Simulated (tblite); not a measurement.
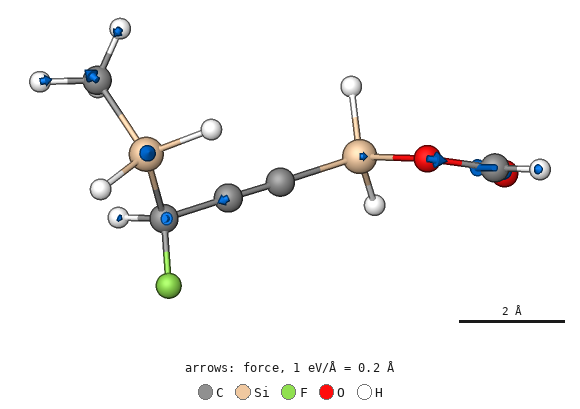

Starting geometry of C5H9FO2Si2 with the computed forces as blue arrows. Style: ball-and-stick. Shown at a tilt.

Theory: tblite, GFN2-xTB geometry optimisation, gas phase. 

> What follows when this structure is relaxed?

It isn't relaxed: the largest force vector, on a C atom, is 5.09 eV/Å. The final displacements have little in common with the starting forces (cosine between the two patterns 0.18). An H atom moves most after the best rigid fit: 1.36 Å. Largest moves by element: H 1.36 Å, O 0.72 Å, F 0.45 Å, C 0.41 Å, Si 0.25 Å. Among the contacts that change: C–Si 1.865 → 1.941 Å, O–Si 1.753 → 1.679 Å, C–O 1.375 → 1.305 Å, C–O 1.261 → 1.195 Å. Among the angles between lasting bonds that change: O–C–H 124.0° → 110.9°, O–C–O 117.6° → 125.8°, H–Si–H 107.7° → 114.0°. Among other motions, groups turn about C–Si by about 50°, O–Si by about 25°, C–Si by about 25°. After 165 geometry steps the energy has fallen by 80.2 kJ/mol.

The GFN2-xTB geometry optimisation behind this (19 atoms in its input) needed 1.7 s (wall time) on one thread of Arm Neoverse V1, with a peak memory of 0.18 GiB. The host was shared with other jobs, which can slow a run.
